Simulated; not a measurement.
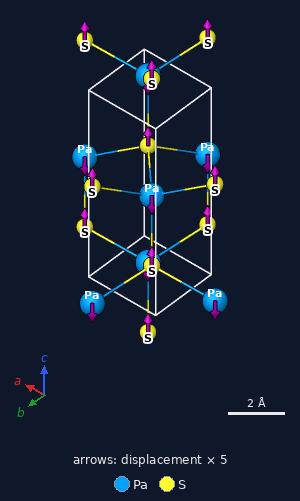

A relaxation of a crystal of PaS (built on the wurtzite type) (coarse preliminary run). The starting structure is drawn; purple arrows show the displacements (the part carried along by the change of the cell is left out), magnified 5 times.

A ball-and-stick model of the cell of the calculation, seen from a free direction.

Method: DFT PBE+U, scalar-relativistic, plane waves, PAW. Settings: plane-wave cutoff 420 eV; k-point mesh 6 × 6 × 4; occupations gaussian; smearing width 0.05 eV; U Pa 3.0 eV; collinear spin; cell relaxed at fixed volume; force threshold 0.04 eV/Å; at most 40 steps.

What happened in the run?

Answer. The energy falls by 0.212 eV per cell of the calculation in 4 accepted moves (5 points after the start). The largest force component goes from 0.42 to 0.039 eV/Å. Pressure: 2.68 GPa at the start and 1.63 GPa at the end. The SCF was repeated once at an unchanged geometry on a basis and grid sized afresh for the cell, which shifted the energy by 1.3 meV per cell of the calculation at most. The largest moves relative to the cell, 0.15 Å, are those of Pa and S atoms. Largest moves by element: Pa 0.15 Å, S 0.15 Å. The drawn cell changes at constant volume: a = b 4.418 → 4.179 Å (−5.4 %), c 7.236 → 8.088 Å (+11.8 %). Near-neighbour distances that change, for instance: Pa–S 2.707 → 2.750 Å, Pa–S 2.712 → 2.724 Å. Among the angles between lasting bonds that change: S–Pa–S 109.4° → 98.9°, Pa–S–Pa 109.4° → 98.9°, S–Pa–S 109.6° → 118.7°. The space group stays P6_3mc (No. 186).

Run time: the PBE+U fixed-volume relaxation behind this (4 atoms in its input) needed 53 s (wall time) on 2 threads (processor not recorded). The program was a development build.
